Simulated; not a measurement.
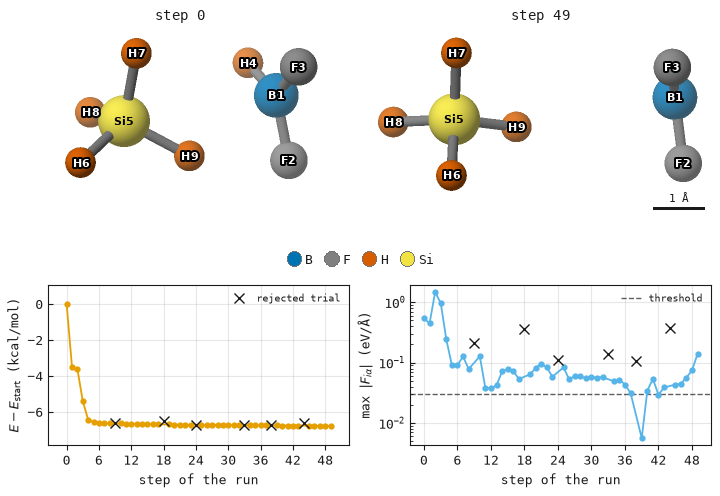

First and last geometry of a relaxation of BSiH₅F₂, with the history of the run. A ball-and-stick model, seen at a tilt.

The run was meant to prepare an end point of a later path (reaction) calculation, from a guessed geometry; whether the relaxed structure still is that end point isn't judged here.

Method: RHF/def2-SVP.

Input file:
```yaml
crystal:
  periodic: [false, false, false]
  atoms:
    - { symbol: B, position_ang: [-0.010858, -0.391456, -0.06488] }
    - { symbol: F, position_ang: [-0.178082, -0.947005, 1.111001] }
    - { symbol: F, position_ang: [1.180572, -0.436625, -0.59406] }
    - { symbol: H, position_ang: [-0.923193, 0.088225, -0.654724] }
    - { symbol: Si, position_ang: [0.116284, 2.536204, 1.121358] }
    - { symbol: H, position_ang: [0.739098, 3.37056, 2.172955] }
    - { symbol: H, position_ang: [0.821739, 2.736381, -0.164889] }
    - { symbol: H, position_ang: [-1.309063, 2.904144, 0.960022] }
    - { symbol: H, position_ang: [0.195403, 1.122473, 1.505617] }
basis:
  gaussian: { orbitals: def2-SVP }
hamiltonian:
  xc: hf
relax:
  f_tol: 0.03
  max_steps: 50
```

Run as
```bash
dft run input.yaml --threads 1 --pin off --max-ram 2048MiB --backend cpu --events-out ev --progress --plain --runs-dir out
```

### Did the run converge, and what did it change?

The relaxation stopped without meeting its thresholds, so the last structure isn't shown to be converged. It used up its limit of 50 steps. After 43 accepted moves (49 points after the start) the energy has fallen by 6.78 kcal/mol. The largest force component goes from 0.54 to 0.14 eV/Å. The line search rejected the trial steps at points 9, 18, 24, 33, 38, 44 of the run, counted from 0. The forces were under the threshold at step 39 (counted from 0), but the run went on from there. The largest moves after the best rigid fit, 1.26 Å, are those of H4 and H8. By element the largest moves are H 1.26 Å, B 0.77 Å, F 0.68 Å, Si 0.59 Å. Among the contacts that change: Si5–H9 1.467 → 1.484 Å, B1–F2 1.311 → 1.304 Å.

```csv
step,"E − E(0), kcal/mol","largest force component, eV/Å",note
0,0.00,0.5413,
1,-3.52,0.4472,
2,-3.63,1.4761,
3,-5.39,0.9674,
4,-6.44,0.2429,
5,-6.55,0.0902,
6,-6.59,0.0911,
7,-6.62,0.1266,
8,-6.63,0.0786,
9,-6.62,0.2153,rejected
10,-6.64,0.1271,
12,-6.65,0.0376,
14,-6.66,0.0718,
16,-6.67,0.0728,
18,-6.48,0.3543,rejected
20,-6.70,0.0815,
22,-6.71,0.0833,
24,-6.71,0.1125,rejected
26,-6.72,0.0529,
28,-6.72,0.0594,
31,-6.73,0.0564,
33,-6.72,0.1389,rejected
35,-6.74,0.0524,
37,-6.74,0.0314,
39,-6.75,0.0056,
41,-6.75,0.0539,
43,-6.76,0.0388,
45,-6.76,0.0433,
47,-6.77,0.0566,
49,-6.78,0.1396,
```

Limits of the set-up: Hartree-Fock leaves out electron correlation.

The run behind this (9 atoms in its input) lasted 66 s of wall time on one thread of Arm Neoverse V1, with a peak memory of 0.14 GiB. The host was shared with other jobs. The program was a development build.
